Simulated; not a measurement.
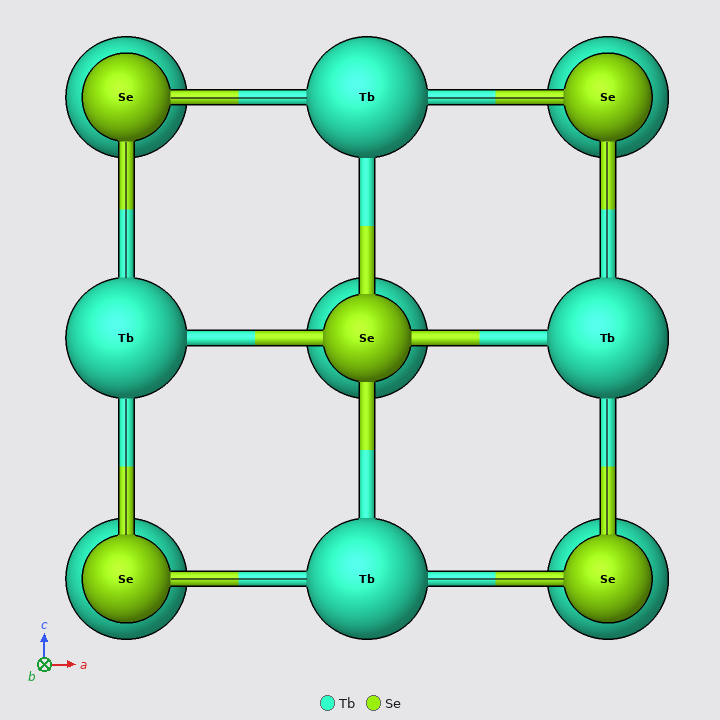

A ball-and-stick picture of a crystal structure, seen along the b axis. The parallelepiped is the conventional unit cell.

The lattice constants are a = 5.691 Å, b = 5.691 Å, c = 5.691 Å, α = 90.00°, β = 90.00°, γ = 90.00°.

The composition is TbSe.

Which Bravais lattice does it have?

Face-centred cubic.

Describe the environment of the Tb atoms.

Each Tb has six Se in an octahedral arrangement at about 2.8 Å.

In how many dimensions do the bonds extend?

The bonds build a three-dimensional framework.

The structure was taken from a structure type known for this compound. The cell was then strained or its atoms displaced on purpose. It was relaxed at fixed volume with the program, DFT PBE+U, scalar-relativistic, plane waves, PAW.

At this level of theory the cell isn't at rest (compressed, at 5 GPa), so its distances can differ from those at equilibrium, the more so the softer the solid.

The PBE+U fixed-volume relaxation behind this (4 atoms in its input) took 71 s of wall time on 2 threads of Arm Neoverse V1, with a peak memory of 0.9 GiB. The host was shared with other jobs. The program was a development build.
